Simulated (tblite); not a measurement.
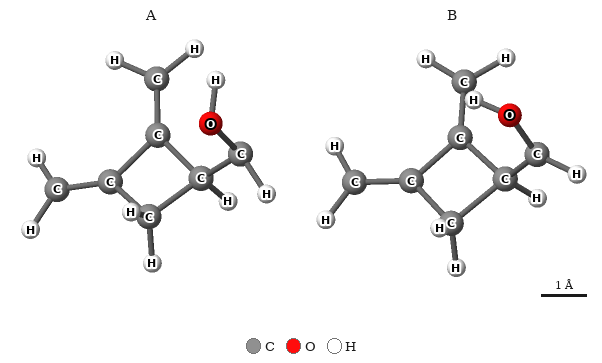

Two geometries of C₇H₉O (multiplicity 2), drawn at one scale. One is the start of a relaxation, the other its converged end. Style: ball-and-stick. Shown at a tilt.

These are results of GFN2-xTB geometry optimisation, gas phase in tblite 0.8.0, not measurements. 

Which one is relaxed?

Answer. Structure B is the relaxed one. Over 94 geometry steps the energy falls by 18.8 kcal/mol. An H atom moves most after the best rigid fit: 1.09 Å. Largest moves by element: H 1.09 Å, C 0.29 Å, O 0.20 Å. Among the contacts that change: C–C 1.498 → 1.580 Å, C–H 1.135 → 1.074 Å, C–C 1.489 → 1.523 Å, C–C 1.496 → 1.466 Å. Among the angles between lasting bonds that change: C–C–H 105.6° → 123.0°, C–C–H 107.9° → 115.5°, C–C–C 139.1° → 132.5°.

Cost: the GFN2-xTB geometry optimisation behind this (17 atoms in its input) took 0.48 s of wall time on one thread of Arm Neoverse V2, with a peak memory of 0.18 GiB. The host was shared with other jobs.
